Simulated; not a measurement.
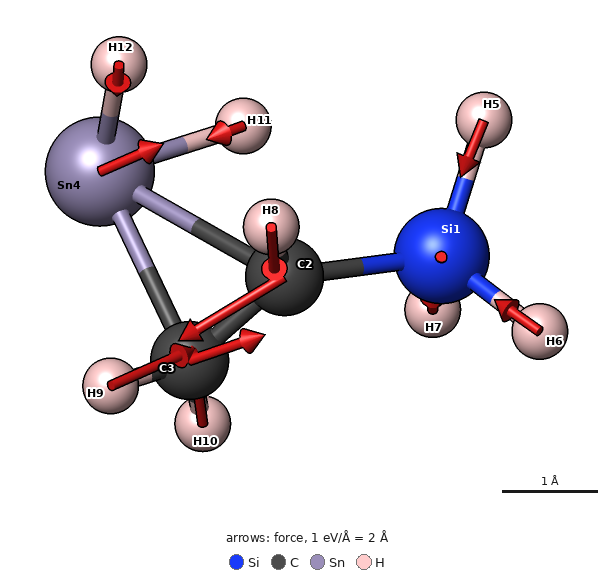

Starting geometry of C2H8SiSn with the computed forces as red arrows. Style: ball-and-stick. Shown from a free direction.

The start comes from PBE-D4/def2-SVP.

Method: RKS PBE0-D4/def2-TZVP. Set-up: force threshold 0.005 eV/Å; at most 150 steps.

**What follows when this structure is relaxed?**

It isn't relaxed: the largest force vector, on C2, is 0.66 eV/Å. The final displacements have little in common with the starting forces (cosine between the two patterns 0.28). Over 10 accepted moves (11 points after the start) the energy falls by 5.42 kJ/mol. The largest force component goes from 0.64 to 0.0021 eV/Å. The line search rejected the trial step at point 3 of the run, counted from 0. The atom that moves furthest after the best rigid fit is H12 (0.15 Å). Largest moves by element: H 0.15 Å, Sn 0.06 Å, Si 0.05 Å, C 0.03 Å. Among the contacts that change: C2–Sn4 2.704 → 2.669 Å, Sn4–H12 1.785 → 1.760 Å, Sn4–H11 1.786 → 1.763 Å, C2–C3 1.390 → 1.367 Å.

Cost: the PBE0-D4/def2-TZVP relaxation behind this (12 atoms in its input) took 49 s (wall time) on 4 threads of Arm Neoverse V1. Command: `dft run in.yaml --threads 4 --pin off --events-out ev --progress --plain --max-ram 10444MiB`. The host was shared, so the time is rough. The program was a development build.
